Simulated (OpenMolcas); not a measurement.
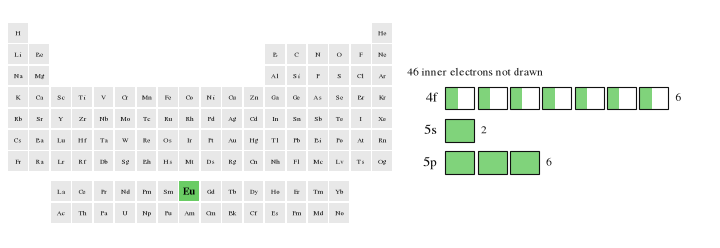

Fig. 1: Left, the place of europium in the periodic table; right, the outer shells of the leading configuration of the lowest level: a box for each of the 2l + 1 orbitals, shaded by the share of the shell that is filled, with the electron count at the right.

**Run report: Eu³⁺ complex, multiconfigurational calculation (part 1 of 2)**

Eu³⁺ with 6 ligands (Br; octahedron, 2.86 Å), neutralised by 6 outer point charges of +0.5 e, whose field is part of the energies. Computed at this level: state-averaged CASSCF, active space 6 electrons in the shell 4f, basis ANO-RCC-VDZP on the metal and ANO-RCC-VDZP on the ligands, DKH2 scalar Hamiltonian, spin-orbit coupling by RASSI with atomic mean-field integrals (OpenMolcas).

## Input file
```
&GATEWAY
Coord
7

Eu 0.0 0.0 0.0
Br 2.860000 0.000000 0.000000
Br 0.000000 2.860000 0.000000
Br -2.860000 0.000000 0.000000
Br 0.000000 -2.860000 0.000000
Br 0.000000 0.000000 2.860000
Br 0.000000 0.000000 -2.860000
Basis=Eu.ANO-RCC-VDZP,Br.ANO-RCC-VDZP
Group=XYZ
NoMove
AngMom=0.0 0.0 0.0
AMFI
RICD
XField
3 Angstrom 0
5.460000 0.000000 0.000000 0.500000
0.000000 5.460000 0.000000 0.500000
0.000000 0.000000 5.460000 0.500000
&SEWARD
&RASSCF
FileOrb=start.orb
Symmetry=1
Spin=7
nActEl=6 0 0
Inactive=69 66
Ras2=0 7
CIRoot=7 7 1
SDav=7
CIMx=300
Iter=150 100
PrWF=0.3
OrbListing=Nothing
MaxOrb=0
LevShft=1.0
>>> COPY $Project.JobIph JOB001
&RASSCF
FileOrb=start.orb
Symmetry=1
Spin=5
nActEl=6 0 0
Inactive=69 66
Ras2=0 7
CIRoot=140 140 1
SDav=140
CIMx=300
Iter=150 100
PrWF=0.3
OrbListing=Nothing
MaxOrb=0
CIOnly
LevShft=1.0
>>> COPY $Project.JobIph JOB002
&RASSCF
FileOrb=start.orb
Symmetry=1
Spin=3
nActEl=6 0 0
Inactive=69 66
Ras2=0 7
CIRoot=162 162 1
SDav=588
CIMx=300
Iter=150 100
PrWF=0.3
OrbListing=Nothing
MaxOrb=0
CIOnly
LevShft=1.0
>>> COPY $Project.JobIph JOB003
&RASSI
NrOfJobIphs=3 7 77 3
1 2 3 4 5 6 7
1 2 3 4 5 6 7 8 9 10 11 12 13 14 15 16 17 18 19 20 21 22 23 24 25 26 27
28 29 30 31 32 33 34 35 36 37 38 39 40 41 42 43 44 45 46 47 48 49 50 51
52 53 54 55 56 57 58 59 60 61 62 63 64 65 66 67 68 69 70 71 72 73 74 75
76 77
1 2 3
IphNames
JOB001
JOB002
JOB003
EJob
SpinOrbit
DIPRint=1.0
SOCoupling=1000.0
Subsets=2
Property=9
'ANGMOM' 1 'ANGMOM' 2 'ANGMOM' 3 'MLTPL  1' 1 'MLTPL  1' 2 'MLTPL  1' 3
'AMFI' 1 'AMFI' 2 'AMFI' 3
SOProperty=3
'ANGMOM' 1 'ANGMOM' 2 'ANGMOM' 3
```

The file start.orb holds starting orbitals from an earlier step. A driver script formed the levels outside the program, from RASSI's spin-orbit matrix and the active-space energies, averaged over the components of each term or state.

Hardware: 1 thread of Arm Neoverse V2, 24 GiB of memory available, shared host.

Command:
```bash
OMP_NUM_THREADS=1 MOLCAS_MEM=2457 MOLCAS_PROJECT=a pymolcas a.inp > a.log  # once for each step of the input, in one work folder
```

## Log (extracts)
```
--- SEWARD ---
Basis set label: EU.ANO-RCC...7S6P4D2F1G.

      Electronic valence basis set:
      ------------------
      Associated Effective Charge  63.000000 au
      Associated Actual Charge     63.000000 au
      Nuclear Model: Point charge

      Shell  nPrim  nBasis  Cartesian Spherical Contaminant
         s      25       7        X
         p      22       6        X
         d      15       4                 X
         f      11       2                 X
         g       4       1                 X
                  Relativistic Douglas-Kroll-Hess integrals:
                    - DKH order of Hamiltonian: 2
                    - DKH order of Properties : 0
                  Atomic mean-field integrals
--- RASSCF ---
Wave function specifications:
      -----------------------------

      Number of closed shell electrons         270
      Number of electrons in active shells       6
      Max number of holes in RAS1 space          0
      Max nr of electrons in RAS3 space          0
      Number of inactive orbitals              135
      Number of active orbitals                  7
      Number of secondary orbitals              88
      Spin quantum number                      3.0
      State symmetry                             1
Orbital specifications:
      -----------------------

      Symmetry species                           1   2
                                                ag  au
      Frozen orbitals                            0   0
      Inactive orbitals                         69  66
      Active orbitals                            0   7
      RAS1 orbitals                              0   0
      RAS2 orbitals                              0   7
      RAS3 orbitals                              0   0
      Secondary orbitals                        48  40
      Deleted orbitals                           0   0
      Number of basis functions                117 113
      Number of CSFs                             7
      Number of root(s) required                 7
      Iter CI   SX   CI       RASSCF       Energy    max ROT     max BLB   max BLB  Level Ln srch  Step   QN
          iter iter root      energy       change     param      element    value   shift minimum  type update
 Nr of preliminary CI iterations:   1
      Total energies have been shifted. Add               -26000.00 au
        1   1   16    0  -461.63361321    0.00E+00  -5.39E-02   10  81 2  2.55E-01*  1.24   0.00    SX    NO
        2   1   16    0  -462.00034150   -3.67E-01* -4.61E-02   64  72 1  1.35E-01*  0.81   0.00    SX    NO
        3   1   15    0  -462.10408062   -1.04E-01* -2.87E-02   64  72 1  8.31E-02*  0.80   0.00    SX    NO
        4   1   15    0  -462.13060784   -2.65E-02*  1.70E-02   64  72 1  4.73E-02*  0.74   0.00    SX    NO
        5   1   14    0  -462.13897457   -8.37E-03*  1.70E-02   64  72 1  2.80E-02*  0.73   2.09    LS   YES
        6   1   14    0  -462.14212636   -3.15E-03*  7.03E-03   11  86 1  1.65E-02*  0.73   1.10    QN   YES
        7   1   13    0  -462.14322486   -1.10E-03*  2.02E-03   10  81 2 -5.95E-03*  0.70   0.99    QN   YES
        8   1   12    0  -462.14348796   -2.63E-04*  1.03E-03   19  81 2 -2.21E-03*  0.71   1.51    LS   YES
        9   1   12    0  -462.14352189   -3.39E-05* -4.82E-04   12  86 2 -1.16E-03*  0.71   1.00    QN   YES
       10   1   11    0  -462.14354056   -1.87E-05*  3.29E-04   22  84 1 -6.67E-04*  0.71   1.69    LS   YES
       11   1   11    0  -462.14354425   -3.69E-06*  2.34E-04   64 115 1 -4.15E-04*  0.71   1.00    QN   YES
       12   1   10    0  -462.14354718   -2.93E-06* -1.81E-04   64  72 1 -2.48E-04*  0.71   1.78    LS   YES
       13   1   10    0  -462.14354787   -6.87E-07*  1.44E-04   64  72 1 -2.59E-04*  0.71   1.00    QN   YES
       14   1    9    0  -462.14354824   -3.71E-07* -1.13E-04   64  72 1 -1.14E-04*  0.71   1.79    LS   YES
       15   1    8    0  -462.14354833   -8.84E-08* -3.36E-05   14  89 1 -7.99E-05   0.71   0.99    QN   YES
       16   1    7    0  -462.14354838   -4.78E-08*  2.32E-05   14  89 1 -2.63E-05   0.71   1.60    QN   YES
       17   1    7    0  -462.14354839   -1.19E-08*  8.14E-06   64  72 1 -1.19E-05   0.71   1.23    QN   YES
       18   1    6    0  -462.14354839   -1.62E-09  -5.36E-06   64  72 1 -5.68E-06   0.71   2.50    QN   YES
      Convergence after 18 iterations
       19   1    6    0  -462.14354839   -1.46E-10  -5.36E-06   22  90 1  2.27E-06   0.71   2.50    QN   YES
      Natural orbitals and occupation numbers for root  1
      sym 2:   1.000000   1.000000   1.000000   1.000000  -0.000000   1.000000   1.000000
      Natural orbitals and occupation numbers for root  2
      sym 2:  -0.000000   1.000000   1.000000   1.000000   1.000000   1.000000   1.000000
      Natural orbitals and occupation numbers for root  3
      sym 2:   1.000000  -0.000000   1.000000   1.000000   1.000000   1.000000   1.000000
::    RASSCF root number  1 Total energy: -26462.14407118
::    RASSCF root number  2 Total energy: -26462.14407118
::    RASSCF root number  3 Total energy: -26462.14407118
::    RASSCF root number  4 Total energy: -26462.14339685
::    RASSCF root number  5 Total energy: -26462.14307612
::    RASSCF root number  6 Total energy: -26462.14307612
::    RASSCF root number  7 Total energy: -26462.14307612
--- RASSCF ---
Wave function specifications:
      -----------------------------

      Number of closed shell electrons         270
      Number of electrons in active shells       6
      Max number of holes in RAS1 space          0
      Max nr of electrons in RAS3 space          0
      Number of inactive orbitals              135
      Number of active orbitals                  7
      Number of secondary orbitals              88
      Spin quantum number                      2.0
      State symmetry                             1
Orbital specifications:
      -----------------------

      Symmetry species                           1   2
                                                ag  au
      Frozen orbitals                            0   0
      Inactive orbitals                         69  66
      Active orbitals                            0   7
      RAS1 orbitals                              0   0
      RAS2 orbitals                              0   7
      RAS3 orbitals                              0   0
      Secondary orbitals                        48  40
      Deleted orbitals                           0   0
      Number of basis functions                117 113
      Number of CSFs                           140
      Number of root(s) required               140
      Iter CI   SX   CI       RASSCF       Energy    max ROT     max BLB   max BLB  Level Ln srch  Step   QN
          iter iter root      energy       change     param      element    value   shift minimum  type update
 Nr of preliminary CI iterations:   1
        1   1    0    0-26461.92125777    0.00E+00   0.00E+00   72  79 2 -1.83E-02*  0.00   0.00    SX    NO
      Natural orbitals and occupation numbers for root  1
      sym 2:   0.924332   0.769661   0.830508   0.876085   0.774361   0.920567   0.904487
      Natural orbitals and occupation numbers for root  2
      sym 2:   0.925917   0.879120   0.906081   0.915935   0.767289   0.828568   0.777090
      Natural orbitals and occupation numbers for root  3
      sym 2:   0.777818   0.926440   0.931548   0.770671   0.874461   0.890818   0.828244
::    RASSCF root number  1 Total energy: -26462.03357574
::    RASSCF root number  2 Total energy: -26462.03357574
::    RASSCF root number  3 Total energy: -26462.03357574
::    RASSCF root number  4 Total energy: -26462.03332654
::    RASSCF root number  5 Total energy: -26462.03332654
::    RASSCF root number  6 Total energy: -26462.01810233
::    RASSCF root number  7 Total energy: -26462.01810233
::    RASSCF root number  8 Total energy: -26462.01810233
::    RASSCF root number  9 Total energy: -26462.01806087
::    RASSCF root number 10 Total energy: -26462.01806087
::    RASSCF root number 11 Total energy: -26462.01796124
::    RASSCF root number 12 Total energy: -26462.01796124
::    RASSCF root number 13 Total energy: -26462.01796124
::    RASSCF root number 14 Total energy: -26462.01746843
::    RASSCF root number 15 Total energy: -26462.01746843
::    RASSCF root number 16 Total energy: -26462.01746843
::    RASSCF root number 17 Total energy: -26462.01718596
::    RASSCF root number 18 Total energy: -26462.01718596
::    RASSCF root number 19 Total energy: -26462.01713028
::    RASSCF root number 20 Total energy: -26462.01713028
::    RASSCF root number 21 Total energy: -26462.01713028
::    RASSCF root number 22 Total energy: -26462.01705570
::    RASSCF root number 23 Total energy: -26462.01198405
::    RASSCF root number 24 Total energy: -26462.01198405
::    RASSCF root number 25 Total energy: -26462.01198405
::    RASSCF root number 26 Total energy: -26462.01197753
::    RASSCF root number 27 Total energy: -26462.01197753
::    RASSCF root number 28 Total energy: -26462.01197450
::    RASSCF root number 29 Total energy: -26462.01150143
::    RASSCF root number 30 Total energy: -26462.01150143
--- RASSCF ---
Wave function specifications:
      -----------------------------

      Number of closed shell electrons         270
      Number of electrons in active shells       6
      Max number of holes in RAS1 space          0
      Max nr of electrons in RAS3 space          0
      Number of inactive orbitals              135
      Number of active orbitals                  7
      Number of secondary orbitals              88
      Spin quantum number                      1.0
      State symmetry                             1
Orbital specifications:
      -----------------------

      Symmetry species                           1   2
                                                ag  au
      Frozen orbitals                            0   0
      Inactive orbitals                         69  66
      Active orbitals                            0   7
      RAS1 orbitals                              0   0
      RAS2 orbitals                              0   7
      RAS3 orbitals                              0   0
      Secondary orbitals                        48  40
      Deleted orbitals                           0   0
      Number of basis functions                117 113
      Number of CSFs                           588
      Number of root(s) required               162
      Iter CI   SX   CI       RASSCF       Energy    max ROT     max BLB   max BLB  Level Ln srch  Step   QN
          iter iter root      energy       change     param      element    value   shift minimum  type update
 Nr of preliminary CI iterations:   1
        1   1    0    0-26461.91374563    0.00E+00   0.00E+00   72  79 2 -1.97E-02*  0.00   0.00    SX    NO
      Natural orbitals and occupation numbers for root  1
      sym 2:   0.836453   0.820761   0.890482   0.833637   0.836091   0.891829   0.890747
      Natural orbitals and occupation numbers for root  2
      sym 2:   0.835861   0.818382   0.889323   0.838959   0.833926   0.890634   0.892916
      Natural orbitals and occupation numbers for root  3
      sym 2:   0.833941   0.839033   0.892963   0.818295   0.835865   0.890572   0.889331
::    RASSCF root number  1 Total energy: -26461.94051424
::    RASSCF root number  2 Total energy: -26461.94051424
::    RASSCF root number  3 Total energy: -26461.94051424
::    RASSCF root number  4 Total energy: -26461.93539644
::    RASSCF root number  5 Total energy: -26461.93535244
::    RASSCF root number  6 Total energy: -26461.93535244
::    RASSCF root number  7 Total energy: -26461.93535244
::    RASSCF root number  8 Total energy: -26461.93533723
::    RASSCF root number  9 Total energy: -26461.93533723
::    RASSCF root number 10 Total energy: -26461.93533723
::    RASSCF root number 11 Total energy: -26461.93526188
::    RASSCF root number 12 Total energy: -26461.93526188
::    RASSCF root number 13 Total energy: -26461.93522348
::    RASSCF root number 14 Total energy: -26461.93522348
::    RASSCF root number 15 Total energy: -26461.93522348
::    RASSCF root number 16 Total energy: -26461.93506956
::    RASSCF root number 17 Total energy: -26461.93506956
::    RASSCF root number 18 Total energy: -26461.93506956
::    RASSCF root number 19 Total energy: -26461.93472386
::    RASSCF root number 20 Total energy: -26461.93472386
::    RASSCF root number 21 Total energy: -26461.93472386
::    RASSCF root number 22 Total energy: -26461.93469965
::    RASSCF root number 23 Total energy: -26461.93469965
::    RASSCF root number 24 Total energy: -26461.93467819
::    RASSCF root number 25 Total energy: -26461.93467819
::    RASSCF root number 26 Total energy: -26461.93467819
::    RASSCF root number 27 Total energy: -26461.93100065
::    RASSCF root number 28 Total energy: -26461.93100065
::    RASSCF root number 29 Total energy: -26461.93100065
::    RASSCF root number 30 Total energy: -26461.93093569
```

(Continued in part 2.) Outcome of the run: converged.

Cost: the OpenMolcas run behind this (7 atoms in its input) took 2.6 min of wall time on one thread of Arm Neoverse V2. The machine was shared, so the time is rough.
